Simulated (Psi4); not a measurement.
# A workflow on C2HF2 (SMILES F/[C]=C\F)

Wanted: a structure relaxation (UB97-3c/def2-mTZVP), then the harmonic vibrations of C2HF2. 

Program for the calculation: Psi4 1.11.

## 1. The system as given

C2HF2 has 5 atoms, charge 0, and is taken as a doublet. As SMILES, `F/[C]=C\F`. All atoms were displaced at random from a relaxed shape. The run starts from this shape.

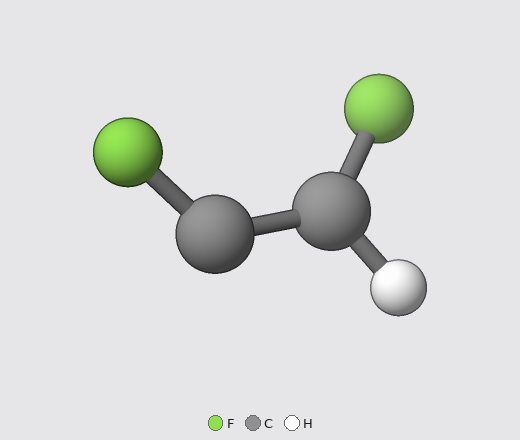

The structure, seen from a chosen angle (fluorine green, carbon grey, hydrogen white).

## 2. A structure relaxation at UB97-3c/def2-mTZVP (density fitting) (run 1)

job.dat

```
memory 1.6 GB

molecule mol {
  0 2
  F
  C 1 R2
  C 2 R3 1 A3
  F 3 R4 2 A4 1 D4
  H 3 R5 4 A5 2 D5

  R2 = 1.277293
  R3 = 1.362274
  A3 = 126.39387
  R4 = 1.342259
  A4 = 131.54672
  D4 = -10.99534
  R5 = 1.072732
  A5 = 109.31523
  D5 = 173.65259
}

set reference uks
set geom_maxiter 60

optimize("b97-3c")
```

Started as:

```sh
$ psi4 job.dat job.out -n 1
```

job.out:

```text
[...]
  Running in c1 symmetry.
[...]
  Nuclear repulsion =  103.895555042920520
[...]
  Multiplicity = 2
[...]
  Nalpha       = 16
  Nbeta        = 15
[...]
    Number of basis functions: 79
[...]
   @DF-UKS iter   1:  -276.08173457359237   -1.44172e-01   7.53629e-03 ADIIS/DIIS
[...]
   @DF-UKS iter   8:  -276.26269248446749   -1.30740e-12   7.75928e-09 DIIS
[...]
   @S^2 Observed:                7.631999547E-01
[...]
    Orbital Energies [Eh]
    ---------------------
    Alpha Occupied:
       1A    -24.314061     2A    -24.267030     3A    -10.009614
       4A     -9.991085     5A     -1.195814     6A     -1.140835
       7A     -0.729978     8A     -0.585611     9A     -0.517226
      10A     -0.495739    11A     -0.458827    12A     -0.441267
      13A     -0.408377    14A     -0.351723    15A     -0.252596
      16A     -0.244778
    Alpha Virtual:
      17A     -0.025240    18A      0.005200    19A      0.065164
      20A      0.146534    21A      0.156232    22A      0.187011
      23A      0.201206    24A      0.238757    25A      0.265910
[...]
  @DF-UKS Final Energy:  -276.26269248446749
   => Energetics <=
    Nuclear Repulsion Energy =            104.3441230614197508
    One-Electron Energy =                -588.2215574858917080
    Two-Electron Energy =                 239.4990381374708477
    DFT Exchange-Correlation Energy =     -31.8659935944729646
    Empirical Dispersion Energy =          -0.0183026029933780
    VV10 Nonlocal Energy =                  0.0000000000000000
    Total Energy =                       -276.2626924844674932
[...]
 Multipole Moments:
 ------------------------------------------------------------------------------------
     Multipole            Electronic (a.u.)      Nuclear  (a.u.)        Total (a.u.)
 ------------------------------------------------------------------------------------
 L = 1.  Multiply by 2.5417464519 to convert [e a0] to [Debye]
 Dipole X            :          0.0000398           -0.0000629           -0.0000231
 Dipole Y            :         -0.2723906            0.5606037            0.2882132
 Dipole Z            :         -2.1330431            2.5207481            0.3877050
 Magnitude           :                                                    0.4830963
[...]
  -Total Gradient:
     Atom            X                  Y                   Z
    ------   -----------------  -----------------  -----------------
       1       -0.000000803986     0.000099734478     0.000003369989
       2        0.000001680101     0.000010088180     0.000115979959
       3       -0.000001244569    -0.000011342974    -0.000065845538
       4        0.000000635801    -0.000030666174    -0.000092388999
       5       -0.000000169580    -0.000108497301    -0.000011891329
[...]
    Final optimized geometry and variables:
    Molecular point group: c1
    Full point group: C1
    Geometry (in Angstrom), charge = 0, multiplicity = 2:
    F
    C             1          R2
    C             2          R3      1          A3
    F             3          R4      2          A4      1          D4
    H             3          R5      4          A5      2          D5
    A3        =  131.9326533608
    A4        =  123.0468534326
    A5        =  114.2880469494
    D4        =    0.0030472606
    D5        = -179.9986020853
[...]
```

Standard output:

```text
Optimizer: Optimization complete!
```

It took 58 s on 1 thread of Intel Xeon at 2.60GHz (Ice Lake), shared host; peak memory 0.46 GiB.

Steps, from the record of the run:

```
step  energy from the first frame kept (eV)  largest force (eV/Å)
   0                                 0.0000                3.5674
   1                                -0.1941                0.7139
   2                                -0.2047                0.2089
   3                                -0.2043                0.1601
   4                                -0.2065                0.0445
   5                                -0.2066                0.0146
   6                                -0.2066                0.0060
```

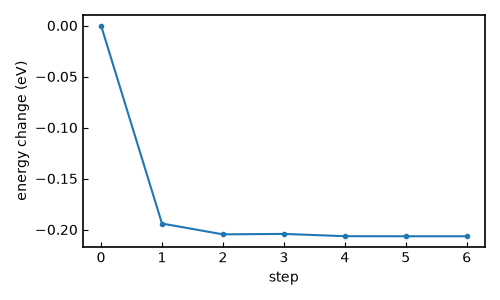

Energy along the run.

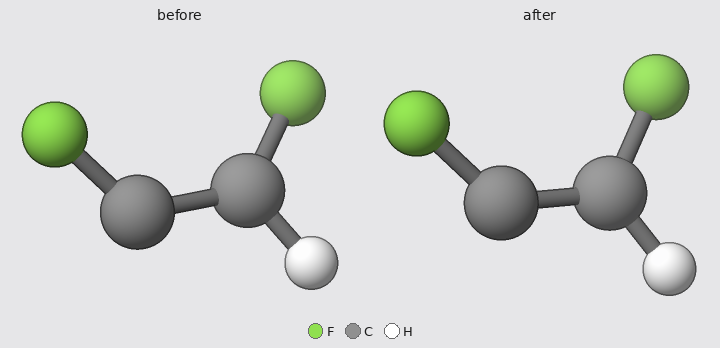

Before and after, at one scale.

After the run. Bond lengths: F1–C2 1.307 Å, C2–C3 1.315 Å, C3–F4 1.357 Å, C3–H5 1.077 Å. Angles: F1–C2–C3 131.9°, C2–C3–F4 123.0°, C2–C3–H5 122.7°, F4–C3–H5 114.3°.

## 3. Vibrational wavenumbers at UB97-3c/def2-mTZVP (density fitting) (run 2)

input.dat

```
memory 1.6 GB

molecule {
  0 2
  F     -0.999539     0.460871    -1.442683
  C      0.035732    -0.108357    -0.884031
  C      0.422762    -0.190974     0.369496
  F     -0.269757     0.364199     1.395868
  H      1.319465    -0.707072     0.668102
}

set {
  reference                  uks
  t                          298.15
  rotational_symmetry_number 1
}

e = freq('b97-3c')
```

Started as:

```sh
$ psi4 input.dat output.dat -n 1
```

output.dat (excerpt; [...] marks lines left out):

```text
[...]
  Running in c1 symmetry.
[...]
  Nuclear repulsion =  104.344139501307765
[...]
  Multiplicity = 2
[...]
  Nalpha       = 16
  Nbeta        = 15
[...]
    Number of basis functions: 79
[...]
   @DF-UKS iter   1:  -276.07729659902350   -1.56783e-01   7.79789e-03 ADIIS/DIIS
[...]
   @DF-UKS iter  15:  -276.26269199281677   -7.95808e-13   4.60129e-09 DIIS
[...]
   @S^2 Observed:                7.631968533E-01
[...]
  @DF-UKS Final Energy:  -276.26269199281677
   => Energetics <=
    Nuclear Repulsion Energy =            104.3441058166748547
    One-Electron Energy =                -588.2213008979446158
    Two-Electron Energy =                 239.4990031667041421
    DFT Exchange-Correlation Energy =     -31.8661910315827619
    Empirical Dispersion Energy =          -0.0183090466684034
    VV10 Nonlocal Energy =                  0.0000000000000000
    Total Energy =                       -276.2626919928167695
[...]
 Multipole Moments:
[...]
  -Total Gradient:
     Atom            X                  Y                   Z
    ------   -----------------  -----------------  -----------------
       1        0.000042830592    -0.000027925135    -0.000068028312
       2        0.000206508237    -0.000126489284     0.000053948054
       3        0.000357570566    -0.000198267860     0.000296728371
       4       -0.000260363472     0.000169396159     0.000049529425
       5       -0.000399692257     0.000217865200    -0.000317243903
[...]
  ==> Harmonic Vibrational Analysis <==
[...]
  Freq [cm^-1]                 210.8446            396.5145            743.9630
[...]
  IR activ [km/mol]             2.9417              5.5081             11.0929
[...]
  Freq [cm^-1]                 768.7575            992.5572           1101.0046
[...]
  IR activ [km/mol]            30.0205             55.5348             198.0771
[...]
  Freq [cm^-1]                1337.5149           1734.5365           3198.5466
[...]
  IR activ [km/mol]            43.8004             74.9781              3.0016
[...]
  Total E_0, Enthalpy at 0 [K]                                                         -276.23880763 [Eh]
[...]
  Total H, Enthalpy at  298.15 [K]                                                     -276.23391591 [Eh]
[...]
  Total G, Gibbs energy at  298.15 [K]                                                 -276.26581267 [Eh]
[...]
```

The script printed:

```text
Warning: used thermodynamics relations inappropriate for low-frequency modes: ['210.8446' '396.5145']
```

Wall time 3.5 min (1 thread of Intel Xeon at 2.60GHz (Ice Lake), shared host); peak memory 0.46 GiB.

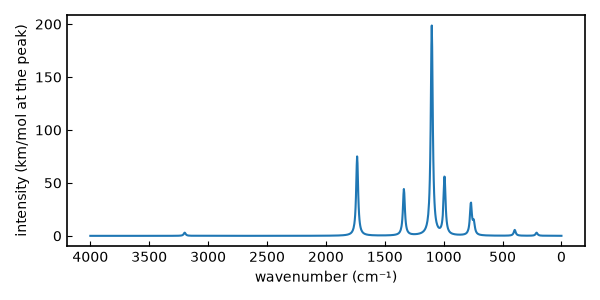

Harmonic infrared spectrum, unscaled, lines broadened by 10 cm⁻¹.

## 4. Outcome

| quantity | value |
| --- | --- |
| run 1, UB97-3c/def2-mTZVP: total energy at the end | -276.26269 Eh |
| run 1, UB97-3c/def2-mTZVP: dipole moment | 1.23 D |
| run 1, UB97-3c/def2-mTZVP: HOMO energy (highest over α and β) | -6.32 eV |
| run 1, UB97-3c/def2-mTZVP: LUMO energy (lowest over α and β) | -4.60 eV |
| run 1, UB97-3c/def2-mTZVP: ⟨S²⟩ | 0.763 |
| run 2, UB97-3c/def2-mTZVP: lowest harmonic wavenumber | 211 cm⁻¹ |
| run 2, UB97-3c/def2-mTZVP: highest harmonic wavenumber | 3199 cm⁻¹ |
| run 2, UB97-3c/def2-mTZVP: zero-point energy | 62.7 kJ/mol |
| run 2, UB97-3c/def2-mTZVP: ideal-gas entropy at 298.15 K (symmetry number 1 as used) | 67.1 cal/(mol K) |

What this shows: The optimisation (run 1, UB97-3c/def2-mTZVP) took 7 steps and changed the energy by -0.207 eV. All 9 modes (run 2, UB97-3c/def2-mTZVP) are real, so the shape is a minimum at this level.
